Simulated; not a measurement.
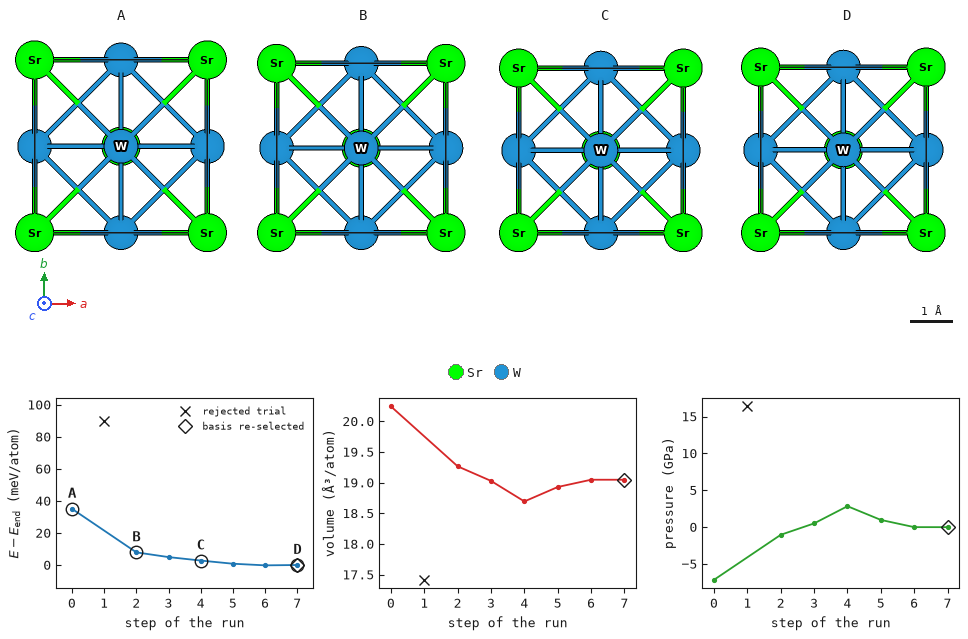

Frames of a relaxation of crystalline SrW₃ (built on the TiAl3 (D0_22)_139 type) (coarse preliminary run), marked on the history of the run. Style: ball-and-stick. Shown: the conventional cell (2 times the calculation's cell), along the c axis. Lengths and directions refer to the drawn axes.

Case: TiAl3 (D0_22) type (I4/mmm, No. 139).

Theory: DFT PBE, scalar-relativistic, plane waves, PAW. Set-up: plane-wave cutoff 420 eV; k-point mesh 6 × 6 × 6; occupations gaussian; smearing width 0.1 eV; no spin polarisation; cell and atoms relaxed; force threshold 0.04 eV/Å; at most 70 steps.

**What happens along the run?**

The energy falls by 35.1 meV per atom in 5 accepted moves (7 points after the start). All forces vanish by symmetry, so only the cell relaxes. The pressure goes from −7.15 to −0.01 GPa. The line search rejected the trial step at point 1 of the run, counted from 0. At 1 point the geometry stayed and the basis and grid were re-selected for the new cell (energy shift of 0.2 meV per atom at most each time). The atoms keep their places relative to the cell (all moves are under 0.005 Å). Cell: a = b 4.170 → 3.996 Å (−4.2 %), c 9.314 → 9.542 Å (+2.4 %). Volume −5.9 %. Near-neighbour distances that change, for instance: Sr–W 2.948 → 2.826 Å, W–W 2.948 → 2.826 Å, Sr–W 3.125 → 3.112 Å, W–W 3.125 → 3.112 Å. The space group stays I4/mmm (No. 139). Energy changes below include the shifts from bases selected anew. From step 0 to 2: volume −4.8 %, energy −27.2 meV per atom. From step 2 to 4: volume −3.0 %, energy −5.1 meV per atom. From step 4 to 7: volume +1.9 %, energy −2.8 meV per atom.

```tsv
step	E − E(0), meV/atom	pressure, GPa	volume, Å³/atom	note
0	0.00	-7.15	20.243	
1	54.84	16.37	17.416	rejected
2	-27.20	-1.05	19.266	
3	-30.15	0.50	19.028	
4	-32.31	2.83	18.693	
5	-34.28	0.97	18.929	
6	-35.30	-0.01	19.047	
7	-35.09	-0.01	19.047	same geometry, new basis
```

The PBE cell relaxation behind this (4 atoms in its input) took 37 s (wall time) on one thread of Arm Neoverse V2, with a peak memory of 0.4 GiB. The command was `dft run input.yaml --threads 1 --pin off --max-ram 2560MiB --backend cpu --events-out ev --progress --plain --runs-dir out`. The host was shared with other jobs. The program was a development build.
